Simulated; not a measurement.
Single-point calculation of SrTe

System: SrTe (Fm-3m, 2 atoms in the cell).
Method: DFT, PBE, plane waves, PAW.

The structure was built on a prototype by a generator. The geometry comes from this level: r2SCAN.

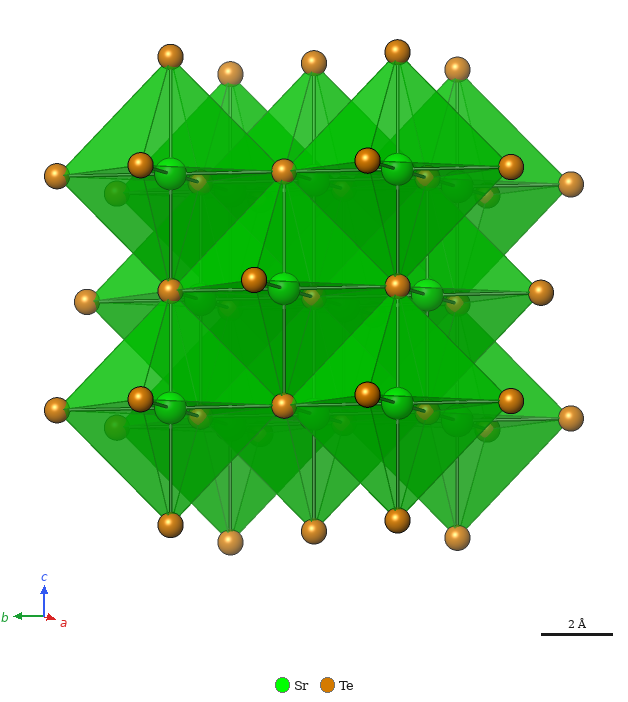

The structure (polyhedral view of the cell 4 times as large as that of the calculation, set on its symmetry axes, seen at an oblique angle; polyhedra are completed across the faces of the cell).

**The input**
```yaml
crystal:
  lattice:
    - [0.0, 3.3527582052, 3.3527582052]
    - [3.3527582052, 0.0, 3.3527582052]
    - [3.3527582052, 3.3527582052, 0.0]
  atoms:
    - { symbol: Sr, position: [0.0, 0.0, 0.0] }
    - { symbol: Te, position: [0.5, 0.5, 0.5] }
kpoints:
  mp_grid: { grid: [4, 4, 4] }
hamiltonian:
  xc: pbe
scf:
  occupations: { method: fixed }
  n_extra_bands: 4
  max_iter: 89
output:
  forces: true
  stress: true
  eigenvalues: true
total_charge: 0.1
```

Hardware: 4 CPU threads, shared host.

Run as:
```bash
dft run input.yaml --threads 4 --pin off --max-ram 3686MiB --backend cpu --events-out ev --progress --plain --runs-dir out
```

**Log**
```
Error: inconsistent input (total_charge, scf.occupations.method): 0.1 gives a fractional electron count (25.900) which fixed/explicit occupations and the σ = 0 step fill (a smearing width below the step floor) cannot realise — use a smearing method with a finite width, such as fermi_dirac, or give a charge that leaves a whole count
```

**What the run reported**

```tsv
quantity	value
outcome	refused by the program
space group (tolerance 0.01 Å)	Fm-3m (225)
```

Some settings of this run were drawn to be unusual or wrong. The program refused the input: “inconsistent input (total_charge, scf.occupations.method): 0.1 gives a fractional electron count (25.900) which fixed/explicit occupations and the σ = 0 step fill (a smearing width below the step floor) cannot realise — use a smearing method with a finite width, such as fermi_dirac, or give a charge that leaves a whole count”

Run time: the run behind this (2 atoms in its input) lasted 0.15 s of wall time on 4 threads (processor not recorded). The program was a development build.
